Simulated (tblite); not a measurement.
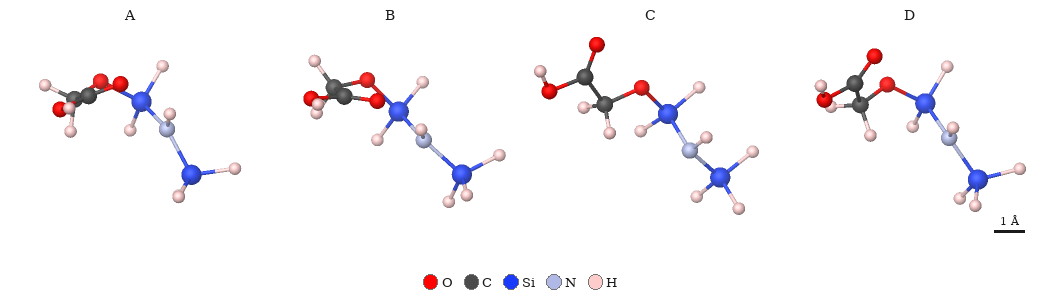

4 geometries from one relaxation of C$_{2}$H$_{9}$NO$_{3}$Si$_{2}$, in shuffled order. Style: ball-and-stick. Shown from a free direction.

All numbers below come from tblite 0.8.0, GFN2-xTB geometry optimisation, gas phase. 

Order the frames from highest to lowest energy.

Answer. C, D, A, B. They are steps 0, 132, 163, 233, at +18.6 kcal/mol, +3.46 kcal/mol, +1.51 kcal/mol relative to the last. The energy falls by 18.6 kcal/mol in 233 geometry steps. The largest move after the best rigid fit is that of an O atom, 2.32 Å. By element the largest moves are O 2.32 Å, H 1.89 Å, C 0.91 Å, Si 0.63 Å, N 0.43 Å. Near-neighbour distances that change, for instance: Si–Si 2.748 → 3.115 Å, C–O 1.430 → 1.378 Å, N–Si 1.685 → 1.730 Å, H–Si 1.489 → 1.457 Å. Bond angles that change, for instance: Si–N–Si 109.2° → 128.9°, O–Si–H 108.7° → 97.0°, C–O–Si 118.0° → 129.4°. Among other motions, groups turn about C–O by about 100°.

The GFN2-xTB geometry optimisation behind this (17 atoms in its input) took 2 s of wall time on one thread of Arm Neoverse V1, with a peak memory of 0.18 GiB. The host was shared with other jobs.
